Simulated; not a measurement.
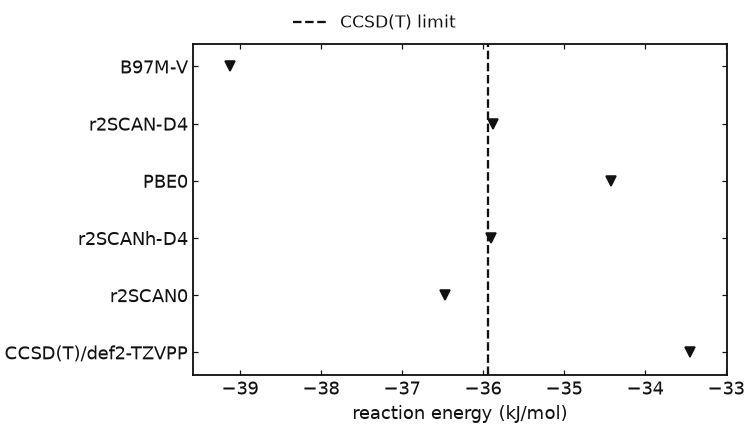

Electronic reaction energy of SnH₂SO ([OH][Sn][SH]) [singlet] + HCl (Cl) → SnHOCl ([OH][Sn][Cl]) [singlet] + H₂S (S) (SMILES in brackets) at several levels (functionals in def2-TZVPP unless a basis is named), isolated molecules at PBE0-D4 triple-zeta geometries, minima by their frequencies, no zero-point or thermal terms. The line is frozen-core CCSD(T) at the basis limit (MP2 extrapolated from triple and quadruple zeta, plus CCSD(T) less MP2 in a smaller set). No dispersion term is added to PBE0 and r2SCAN0. The distance of CCSD(T)/def2-TZVPP to the limit includes basis error. Core potentials past Kr.

Which level comes closest to the line (CCSD(T) limit), and which misses most?

Answer. Closest r2SCANh-D4 (−35.9 kJ/mol) and r2SCAN-D4 (−35.9 kJ/mol), against −35.9 kJ/mol; farthest B97M-V (−39.1 kJ/mol).

What do zero-point energy and temperature add?

Answer. Zero-point change 1.5 kJ/mol; at 298.15 K and 1 bar the CCSD(T) limit plus thermal terms gives an enthalpy of reaction of −35.2 and a free energy of −37.3 kJ/mol (harmonic PBE0-D4 modes, ideal gas).

Known limits of this run: outer-core shells are correlated without core-valence functions, which makes the correlated values less sure; spin-orbit coupling is left out, and with Sn it can shift these values.
